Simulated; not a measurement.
**Molecular dynamics of Si$_{2}$H$_{5}$OF (part 1 of 3)**

System: Si$_{2}$H$_{5}$OF.
Method: RKS B3LYP/6-31G*.

It belongs to a series of runs on one base structure; here: dynamics from the highest image of the converged band.

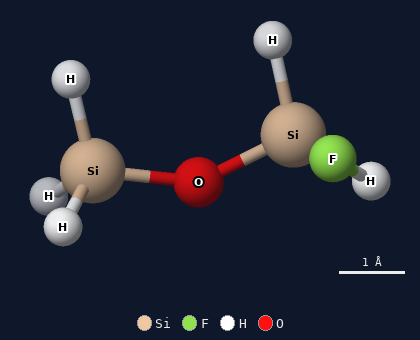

Fig. 1: The input geometry (ball-and-stick view, seen at a tilt).

The input
```yaml
crystal:
  periodic: [false, false, false]
  atoms:
    - { symbol: Si, position_ang: [0.238464, -0.107253, -0.35143] }
    - { symbol: F, position_ang: [0.906019, 0.60034, 1.379115] }
    - { symbol: H, position_ang: [1.592494, 0.473466, 0.45854] }
    - { symbol: H, position_ang: [-1.007458, 0.732706, -0.492833] }
    - { symbol: O, position_ang: [-0.321577, -1.62184, -0.013482] }
    - { symbol: Si, position_ang: [-1.639959, -2.52167, 0.459122] }
    - { symbol: H, position_ang: [-1.387831, -3.092154, 1.805981] }
    - { symbol: H, position_ang: [-2.863125, -1.674712, 0.502815] }
    - { symbol: H, position_ang: [-1.836724, -3.624183, -0.514728] }
basis:
  gaussian: { orbitals: "6-31G*" }
hamiltonian:
  xc: b3lyp
md:
  timestep: 0.5
  n_steps: 200
  ensemble: nve
  temperature: 100.0
  initial_velocities: maxwell_boltzmann
  seed: 3327
```

Hardware: 1 thread of Arm Neoverse V2, 24 GiB of memory available, shared host.

Launch command:
```bash
dft run input.yaml --threads 1 --pin off --max-ram 2048MiB --backend cpu --events-out ev --progress --plain --runs-dir out
```

What the program printed
```
Engine: dft, aarch64-unknown-linux-gnu
Functional definition: B3LYP
  parameter a0 = 0.2
  parameter ax = 0.72
  parameter ac = 0.81
  exchange = (1 - a0 - ax)*slater_x + ax*b88_x + a0*exact_x
  correlation = (1 - ac)*vwn_rpa_c + ac*lyp_c
789 factors; integrals over basis functions are off by at most 6.5e-4 eV
mean field evaluation 1: about -20594.9659 eV, gradient 5.7e1 eV
mean field evaluation 2: about -20576.7056 eV, gradient 1.1e2 eV
mean field evaluation 4: about -20600.2847 eV, gradient 7.3e0 eV
mean field evaluation 8: about -20600.3858 eV, gradient 2.6e-1 eV
mean field evaluation 16: about -20600.3860 eV, gradient 1.1e-5 eV
mean field -20600.38598911 eV, -757.0502216565 hartree, gradient 1.1e-5 eV, S^2 0.000000; 0 other end points of the search recorded, 0 dependent functions left out
the calculation of the forces begins
reference -20600.38624329 eV, -757.0502309976 hartree; 25, 25 occupied and 53, 53 virtual orbitals, 789 factors
md step     0: t =     0.00 fs  T =   100.0 K  F+E_penalty+E_count = -20600.38598911 eV  E_kin = 0.090482 eV  conserved = -20600.29550711 eV  (26 SCF iters)
these checks for a lower state are left out or cut short: starts, cluster_reference, orbital_swaps, neighbouring_geometries, increment
789 factors; integrals over basis functions are off by at most 6.5e-4 eV
mean field -20600.38538155 eV, -757.0501993292 hartree, gradient 8.3e-6 eV, S^2 0.000000; 0 other end points of the search recorded, 0 dependent functions left out
the calculation of the forces begins
reference -20600.38563565 eV, -757.0502086673 hartree; 25, 25 occupied and 53, 53 virtual orbitals, 789 factors
md step     1: t =     0.50 fs  T =    99.3 K  F+E_penalty+E_count = -20600.38538155 eV  E_kin = 0.089880 eV  conserved = -20600.29550120 eV  (24 SCF iters)
[... from here on the SCF iterations and repeated set-up lines of each step are left out, up to the last step ...]
md step     2: t =     1.00 fs  T =    97.4 K  F+E_penalty+E_count = -20600.38361986 eV  E_kin = 0.088134 eV  conserved = -20600.29548590 eV  (24 SCF iters)
md step     3: t =     1.50 fs  T =    94.5 K  F+E_penalty+E_count = -20600.38094222 eV  E_kin = 0.085479 eV  conserved = -20600.29546315 eV  (24 SCF iters)
md step     4: t =     2.00 fs  T =    90.9 K  F+E_penalty+E_count = -20600.37770461 eV  E_kin = 0.082269 eV  conserved = -20600.29543607 eV  (24 SCF iters)
md step     5: t =     2.50 fs  T =    87.2 K  F+E_penalty+E_count = -20600.37433122 eV  E_kin = 0.078923 eV  conserved = -20600.29540816 eV  (24 SCF iters)
md step     6: t =     3.00 fs  T =    83.9 K  F+E_penalty+E_count = -20600.37125632 eV  E_kin = 0.075873 eV  conserved = -20600.29538355 eV  (24 SCF iters)
md step     7: t =     3.50 fs  T =    81.2 K  F+E_penalty+E_count = -20600.36886661 eV  E_kin = 0.073502 eV  conserved = -20600.29536450 eV  (24 SCF iters)
md step     8: t =     4.00 fs  T =    79.7 K  F+E_penalty+E_count = -20600.36746316 eV  E_kin = 0.072111 eV  conserved = -20600.29535174 eV  (24 SCF iters)
md step     9: t =     4.50 fs  T =    79.5 K  F+E_penalty+E_count = -20600.36724956 eV  E_kin = 0.071906 eV  conserved = -20600.29534399 eV  (24 SCF iters)
md step    10: t =     5.00 fs  T =    80.7 K  F+E_penalty+E_count = -20600.36835195 eV  E_kin = 0.073014 eV  conserved = -20600.29533812 eV  (24 SCF iters)
md step    11: t =     5.50 fs  T =    83.5 K  F+E_penalty+E_count = -20600.37086793 eV  E_kin = 0.075538 eV  conserved = -20600.29532977 eV  (24 SCF iters)
md step    12: t =     6.00 fs  T =    88.0 K  F+E_penalty+E_count = -20600.37493477 eV  E_kin = 0.079621 eV  conserved = -20600.29531424 eV  (24 SCF iters)
md step    13: t =     6.50 fs  T =    94.5 K  F+E_penalty+E_count = -20600.38080428 eV  E_kin = 0.085517 eV  conserved = -20600.29528722 eV  (24 SCF iters)
md step    14: t =     7.00 fs  T =   103.5 K  F+E_penalty+E_count = -20600.38891156 eV  E_kin = 0.093666 eV  conserved = -20600.29524542 eV  (27 SCF iters)
md step    15: t =     7.50 fs  T =   115.8 K  F+E_penalty+E_count = -20600.39992830 eV  E_kin = 0.104741 eV  conserved = -20600.29518700 eV  (27 SCF iters)
md step    16: t =     8.00 fs  T =   132.3 K  F+E_penalty+E_count = -20600.41479524 eV  E_kin = 0.119684 eV  conserved = -20600.29511152 eV  (27 SCF iters)
md step    17: t =     8.50 fs  T =   154.4 K  F+E_penalty+E_count = -20600.43473299 eV  E_kin = 0.139713 eV  conserved = -20600.29501984 eV  (27 SCF iters)
md step    18: t =     9.00 fs  T =   183.8 K  F+E_penalty+E_count = -20600.46123352 eV  E_kin = 0.166319 eV  conserved = -20600.29491449 eV  (27 SCF iters)
md step    19: t =     9.50 fs  T =   222.4 K  F+E_penalty+E_count = -20600.49603162 eV  E_kin = 0.201234 eV  conserved = -20600.29479775 eV  (26 SCF iters)
md step    20: t =    10.00 fs  T =   272.3 K  F+E_penalty+E_count = -20600.54106514 eV  E_kin = 0.246391 eV  conserved = -20600.29467449 eV  (26 SCF iters)
md step    21: t =    10.50 fs  T =   335.8 K  F+E_penalty+E_count = -20600.59841532 eV  E_kin = 0.303865 eV  conserved = -20600.29455008 eV  (26 SCF iters)
md step    22: t =    11.00 fs  T =   415.3 K  F+E_penalty+E_count = -20600.67023304 eV  E_kin = 0.375802 eV  conserved = -20600.29443080 eV  (26 SCF iters)
md step    23: t =    11.50 fs  T =   513.2 K  F+E_penalty+E_count = -20600.75864771 eV  E_kin = 0.464323 eV  conserved = -20600.29432481 eV  (26 SCF iters)
md step    24: t =    12.00 fs  T =   631.5 K  F+E_penalty+E_count = -20600.86565560 eV  E_kin = 0.571414 eV  conserved = -20600.29424116 eV  (26 SCF iters)
md step    25: t =    12.50 fs  T =   772.3 K  F+E_penalty+E_count = -20600.99298571 eV  E_kin = 0.698793 eV  conserved = -20600.29419296 eV  (26 SCF iters)
md step    26: t =    13.00 fs  T =   936.9 K  F+E_penalty+E_count = -20601.14191666 eV  E_kin = 0.847719 eV  conserved = -20600.29419747 eV  (26 SCF iters)
md step    27: t =    13.50 fs  T =  1125.9 K  F+E_penalty+E_count = -20601.31303129 eV  E_kin = 1.018752 eV  conserved = -20600.29427903 eV  (26 SCF iters)
md step    28: t =    14.00 fs  T =  1338.8 K  F+E_penalty+E_count = -20601.50588012 eV  E_kin = 1.211411 eV  conserved = -20600.29446910 eV  (26 SCF iters)
md step    29: t =    14.50 fs  T =  1573.5 K  F+E_penalty+E_count = -20601.71855891 eV  E_kin = 1.423759 eV  conserved = -20600.29480039 eV  (26 SCF iters)
md step    30: t =    15.00 fs  T =  1825.7 K  F+E_penalty+E_count = -20601.94727196 eV  E_kin = 1.651975 eV  conserved = -20600.29529743 eV  (25 SCF iters)
md step    31: t =    15.50 fs  T =  2088.9 K  F+E_penalty+E_count = -20602.18602931 eV  E_kin = 1.890074 eV  conserved = -20600.29595517 eV  (25 SCF iters)
md step    32: t =    16.00 fs  T =  2354.0 K  F+E_penalty+E_count = -20602.42672152 eV  E_kin = 2.129991 eV  conserved = -20600.29673092 eV  (24 SCF iters)
md step    33: t =    16.50 fs  T =  2610.6 K  F+E_penalty+E_count = -20602.65969778 eV  E_kin = 2.362150 eV  conserved = -20600.29754774 eV  (25 SCF iters)
md step    34: t =    17.00 fs  T =  2847.5 K  F+E_penalty+E_count = -20602.87481149 eV  E_kin = 2.576506 eV  conserved = -20600.29830507 eV  (25 SCF iters)
md step    35: t =    17.50 fs  T =  3054.6 K  F+E_penalty+E_count = -20603.06274564 eV  E_kin = 2.763836 eV  conserved = -20600.29890923 eV  (25 SCF iters)
md step    36: t =    18.00 fs  T =  3223.8 K  F+E_penalty+E_count = -20603.21624631 eV  E_kin = 2.916948 eV  conserved = -20600.29929785 eV  (25 SCF iters)
md step    37: t =    18.50 fs  T =  3350.3 K  F+E_penalty+E_count = -20603.33091910 eV  E_kin = 3.031461 eV  conserved = -20600.29945788 eV  (24 SCF iters)
md step    38: t =    19.00 fs  T =  3432.7 K  F+E_penalty+E_count = -20603.40540086 eV  E_kin = 3.105988 eV  conserved = -20600.29941271 eV  (25 SCF iters)
md step    39: t =    19.50 fs  T =  3472.3 K  F+E_penalty+E_count = -20603.44099842 eV  E_kin = 3.141783 eV  conserved = -20600.29921494 eV  (25 SCF iters)
md step    40: t =    20.00 fs  T =  3472.6 K  F+E_penalty+E_count = -20603.44097681 eV  E_kin = 3.142054 eV  conserved = -20600.29892250 eV  (25 SCF iters)
md step    41: t =    20.50 fs  T =  3438.4 K  F+E_penalty+E_count = -20603.40976529 eV  E_kin = 3.111177 eV  conserved = -20600.29858867 eV  (26 SCF iters)
md step    42: t =    21.00 fs  T =  3375.3 K  F+E_penalty+E_count = -20603.35225077 eV  E_kin = 3.053998 eV  conserved = -20600.29825242 eV  (25 SCF iters)
md step    43: t =    21.50 fs  T =  3288.3 K  F+E_penalty+E_count = -20603.27325775 eV  E_kin = 2.975318 eV  conserved = -20600.29794003 eV  (25 SCF iters)
md step    44: t =    22.00 fs  T =  3182.5 K  F+E_penalty+E_count = -20603.17721189 eV  E_kin = 2.879546 eV  conserved = -20600.29766543 eV  (26 SCF iters)
md step    45: t =    22.50 fs  T =  3062.0 K  F+E_penalty+E_count = -20603.06797193 eV  E_kin = 2.770536 eV  conserved = -20600.29743569 eV  (26 SCF iters)
md step    46: t =    23.00 fs  T =  2930.4 K  F+E_penalty+E_count = -20602.94877407 eV  E_kin = 2.651525 eV  conserved = -20600.29724915 eV  (26 SCF iters)
md step    47: t =    23.50 fs  T =  2790.8 K  F+E_penalty+E_count = -20602.82227154 eV  E_kin = 2.525172 eV  conserved = -20600.29710003 eV  (25 SCF iters)
md step    48: t =    24.00 fs  T =  2645.4 K  F+E_penalty+E_count = -20602.69063436 eV  E_kin = 2.393655 eV  conserved = -20600.29697960 eV  (26 SCF iters)
md step    49: t =    24.50 fs  T =  2496.4 K  F+E_penalty+E_count = -20602.55569116 eV  E_kin = 2.258816 eV  conserved = -20600.29687563 eV  (26 SCF iters)
md step    50: t =    25.00 fs  T =  2345.6 K  F+E_penalty+E_count = -20602.41910520 eV  E_kin = 2.122328 eV  conserved = -20600.29677685 eV  (25 SCF iters)
md step    51: t =    25.50 fs  T =  2194.8 K  F+E_penalty+E_count = -20602.28255515 eV  E_kin = 1.985885 eV  conserved = -20600.29666989 eV  (26 SCF iters)
md step    52: t =    26.00 fs  T =  2046.1 K  F+E_penalty+E_count = -20602.14792910 eV  E_kin = 1.851387 eV  conserved = -20600.29654168 eV  (26 SCF iters)
md step    53: t =    26.50 fs  T =  1902.2 K  F+E_penalty+E_count = -20602.01751139 eV  E_kin = 1.721130 eV  conserved = -20600.29638131 eV  (26 SCF iters)
md step    54: t =    27.00 fs  T =  1766.0 K  F+E_penalty+E_count = -20601.89412916 eV  E_kin = 1.597945 eV  conserved = -20600.29618371 eV  (26 SCF iters)
md step    55: t =    27.50 fs  T =  1641.5 K  F+E_penalty+E_count = -20601.78121160 eV  E_kin = 1.485259 eV  conserved = -20600.29595272 eV  (26 SCF iters)
md step    56: t =    28.00 fs  T =  1532.9 K  F+E_penalty+E_count = -20601.68271178 eV  E_kin = 1.387007 eV  conserved = -20600.29570499 eV  (26 SCF iters)
md step    57: t =    28.50 fs  T =  1444.9 K  F+E_penalty+E_count = -20601.60283946 eV  E_kin = 1.307367 eV  conserved = -20600.29547275 eV  (26 SCF iters)
md step    58: t =    29.00 fs  T =  1381.8 K  F+E_penalty+E_count = -20601.54556933 eV  E_kin = 1.250265 eV  conserved = -20600.29530408 eV  (26 SCF iters)
md step    59: t =    29.50 fs  T =  1346.9 K  F+E_penalty+E_count = -20601.51391917 eV  E_kin = 1.218658 eV  conserved = -20600.29526154 eV  (26 SCF iters)
md step    60: t =    30.00 fs  T =  1341.3 K  F+E_penalty+E_count = -20601.50903278 eV  E_kin = 1.213616 eV  conserved = -20600.29541635 eV  (26 SCF iters)
md step    61: t =    30.50 fs  T =  1363.1 K  F+E_penalty+E_count = -20601.52916673 eV  E_kin = 1.233330 eV  conserved = -20600.29583708 eV  (26 SCF iters)
md step    62: t =    31.00 fs  T =  1406.0 K  F+E_penalty+E_count = -20601.56876070 eV  E_kin = 1.272188 eV  conserved = -20600.29657230 eV  (25 SCF iters)
md step    63: t =    31.50 fs  T =  1459.1 K  F+E_penalty+E_count = -20601.61787824 eV  E_kin = 1.320258 eV  conserved = -20600.29762036 eV  (25 SCF iters)
md step    64: t =    32.00 fs  T =  1507.0 K  F+E_penalty+E_count = -20601.66248032 eV  E_kin = 1.363599 eV  conserved = -20600.29888171 eV  (25 SCF iters)
md step    65: t =    32.50 fs  T =  1532.0 K  F+E_penalty+E_count = -20601.68624751 eV  E_kin = 1.386157 eV  conserved = -20600.30009011 eV  (25 SCF iters)
md step    66: t =    33.00 fs  T =  1518.7 K  F+E_penalty+E_count = -20601.67487587 eV  E_kin = 1.374111 eV  conserved = -20600.30076457 eV  (25 SCF iters)
md step    67: t =    33.50 fs  T =  1462.3 K  F+E_penalty+E_count = -20601.62338142 eV  E_kin = 1.323111 eV  conserved = -20600.30027057 eV  (25 SCF iters)
md step    68: t =    34.00 fs  T =  1378.0 K  F+E_penalty+E_count = -20601.54500605 eV  E_kin = 1.246819 eV  conserved = -20600.29818705 eV  (25 SCF iters)
md step    69: t =    34.50 fs  T =  1305.4 K  F+E_penalty+E_count = -20601.47606653 eV  E_kin = 1.181114 eV  conserved = -20600.29495257 eV  (25 SCF iters)
md step    70: t =    35.00 fs  T =  1299.2 K  F+E_penalty+E_count = -20601.46775533 eV  E_kin = 1.175548 eV  conserved = -20600.29220730 eV  (25 SCF iters)
md step    71: t =    35.50 fs  T =  1403.1 K  F+E_penalty+E_count = -20601.56141858 eV  E_kin = 1.269522 eV  conserved = -20600.29189656 eV  (25 SCF iters)
md step    72: t =    36.00 fs  T =  1620.7 K  F+E_penalty+E_count = -20601.76096342 eV  E_kin = 1.466451 eV  conserved = -20600.29451245 eV  (25 SCF iters)
md step    73: t =    36.50 fs  T =  1909.6 K  F+E_penalty+E_count = -20602.02637117 eV  E_kin = 1.727837 eV  conserved = -20600.29853432 eV  (25 SCF iters)
md step    74: t =    37.00 fs  T =  2203.3 K  F+E_penalty+E_count = -20602.29544428 eV  E_kin = 1.993585 eV  conserved = -20600.30185971 eV  (24 SCF iters)
md step    75: t =    37.50 fs  T =  2443.5 K  F+E_penalty+E_count = -20602.51433668 eV  E_kin = 2.210948 eV  conserved = -20600.30338908 eV  (25 SCF iters)
md step    76: t =    38.00 fs  T =  2598.8 K  F+E_penalty+E_count = -20602.65469518 eV  E_kin = 2.351446 eV  conserved = -20600.30324889 eV  (25 SCF iters)
md step    77: t =    38.50 fs  T =  2664.7 K  F+E_penalty+E_count = -20602.71321866 eV  E_kin = 2.411099 eV  conserved = -20600.30211917 eV  (25 SCF iters)
md step    78: t =    39.00 fs  T =  2654.4 K  F+E_penalty+E_count = -20602.70239522 eV  E_kin = 2.401745 eV  conserved = -20600.30065032 eV  (25 SCF iters)
md step    79: t =    39.50 fs  T =  2588.0 K  F+E_penalty+E_count = -20602.64096272 eV  E_kin = 2.341709 eV  conserved = -20600.29925371 eV  (25 SCF iters)
md step    80: t =    40.00 fs  T =  2486.1 K  F+E_penalty+E_count = -20602.54758848 eV  E_kin = 2.249474 eV  conserved = -20600.29811421 eV  (24 SCF iters)
md step    81: t =    40.50 fs  T =  2365.7 K  F+E_penalty+E_count = -20602.43780927 eV  E_kin = 2.140530 eV  conserved = -20600.29727922 eV  (25 SCF iters)
md step    82: t =    41.00 fs  T =  2239.5 K  F+E_penalty+E_count = -20602.32310179 eV  E_kin = 2.026378 eV  conserved = -20600.29672418 eV  (25 SCF iters)
md step    83: t =    41.50 fs  T =  2116.1 K  F+E_penalty+E_count = -20602.21109899 eV  E_kin = 1.914705 eV  conserved = -20600.29639419 eV  (25 SCF iters)
md step    84: t =    42.00 fs  T =  2000.5 K  F+E_penalty+E_count = -20602.10633791 eV  E_kin = 1.810118 eV  conserved = -20600.29621967 eV  (26 SCF iters)
md step    85: t =    42.50 fs  T =  1895.6 K  F+E_penalty+E_count = -20602.01125688 eV  E_kin = 1.715133 eV  conserved = -20600.29612395 eV  (27 SCF iters)
md step    86: t =    43.00 fs  T =  1802.9 K  F+E_penalty+E_count = -20601.92731986 eV  E_kin = 1.631292 eV  conserved = -20600.29602750 eV  (27 SCF iters)
md step    87: t =    43.50 fs  T =  1724.5 K  F+E_penalty+E_count = -20601.85618344 eV  E_kin = 1.560326 eV  conserved = -20600.29585788 eV  (27 SCF iters)
md step    88: t =    44.00 fs  T =  1663.5 K  F+E_penalty+E_count = -20601.80072819 eV  E_kin = 1.505159 eV  conserved = -20600.29556938 eV  (27 SCF iters)
md step    89: t =    44.50 fs  T =  1625.1 K  F+E_penalty+E_count = -20601.76563274 eV  E_kin = 1.470457 eV  conserved = -20600.29517530 eV  (27 SCF iters)
md step    90: t =    45.00 fs  T =  1616.1 K  F+E_penalty+E_count = -20601.75707619 eV  E_kin = 1.462314 eV  conserved = -20600.29476266 eV  (27 SCF iters)
md step    91: t =    45.50 fs  T =  1643.3 K  F+E_penalty+E_count = -20601.78136643 eV  E_kin = 1.486891 eV  conserved = -20600.29447538 eV  (27 SCF iters)
md step    92: t =    46.00 fs  T =  1711.2 K  F+E_penalty+E_count = -20601.84279083 eV  E_kin = 1.548336 eV  conserved = -20600.29445503 eV  (25 SCF iters)
md step    93: t =    46.50 fs  T =  1820.0 K  F+E_penalty+E_count = -20601.94157344 eV  E_kin = 1.646807 eV  conserved = -20600.29476629 eV  (26 SCF iters)
md step    94: t =    47.00 fs  T =  1964.6 K  F+E_penalty+E_count = -20602.07298587 eV  E_kin = 1.777623 eV  conserved = -20600.29536245 eV  (27 SCF iters)
md step    95: t =    47.50 fs  T =  2135.2 K  F+E_penalty+E_count = -20602.22808186 eV  E_kin = 1.931963 eV  conserved = -20600.29611900 eV  (26 SCF iters)
md step    96: t =    48.00 fs  T =  2319.4 K  F+E_penalty+E_count = -20602.39555618 eV  E_kin = 2.098645 eV  conserved = -20600.29691147 eV  (26 SCF iters)
md step    97: t =    48.50 fs  T =  2504.3 K  F+E_penalty+E_count = -20602.56360774 eV  E_kin = 2.265924 eV  conserved = -20600.29768376 eV  (26 SCF iters)
md step    98: t =    49.00 fs  T =  2677.2 K  F+E_penalty+E_count = -20602.72082814 eV  E_kin = 2.422357 eV  conserved = -20600.29847094 eV  (25 SCF iters)
md step    99: t =    49.50 fs  T =  2825.4 K  F+E_penalty+E_count = -20602.85580296 eV  E_kin = 2.556435 eV  conserved = -20600.29936747 eV  (25 SCF iters)
md step   100: t =    50.00 fs  T =  2934.7 K  F+E_penalty+E_count = -20602.95586373 eV  E_kin = 2.655401 eV  conserved = -20600.30046304 eV  (25 SCF iters)
md step   101: t =    50.50 fs  T =  2988.7 K  F+E_penalty+E_count = -20603.00596637 eV  E_kin = 2.704216 eV  conserved = -20600.30174993 eV  (25 SCF iters)
md step   102: t =    51.00 fs  T =  2968.6 K  F+E_penalty+E_count = -20602.98909089 eV  E_kin = 2.686090 eV  conserved = -20600.30300108 eV  (25 SCF iters)
md step   103: t =    51.50 fs  T =  2858.3 K  F+E_penalty+E_count = -20602.88991493 eV  E_kin = 2.586258 eV  conserved = -20600.30365728 eV  (24 SCF iters)
md step   104: t =    52.00 fs  T =  2652.8 K  F+E_penalty+E_count = -20602.70318616 eV  E_kin = 2.400310 eV  conserved = -20600.30287588 eV  (25 SCF iters)
md step   105: t =    52.50 fs  T =  2371.3 K  F+E_penalty+E_count = -20602.44562621 eV  E_kin = 2.145629 eV  conserved = -20600.29999701 eV  (24 SCF iters)
md step   106: t =    53.00 fs  T =  2065.3 K  F+E_penalty+E_count = -20602.16416680 eV  E_kin = 1.868685 eV  conserved = -20600.29548229 eV  (25 SCF iters)
md step   107: t =    53.50 fs  T =  1808.4 K  F+E_penalty+E_count = -20601.92765942 eV  E_kin = 1.636233 eV  conserved = -20600.29142676 eV  (25 SCF iters)
```

Cost: the B3LYP/6-31G* dynamics run behind this (9 atoms in its input) took 8.9 min on one thread of Arm Neoverse V2. The machine was shared with other jobs. The program was a development build.
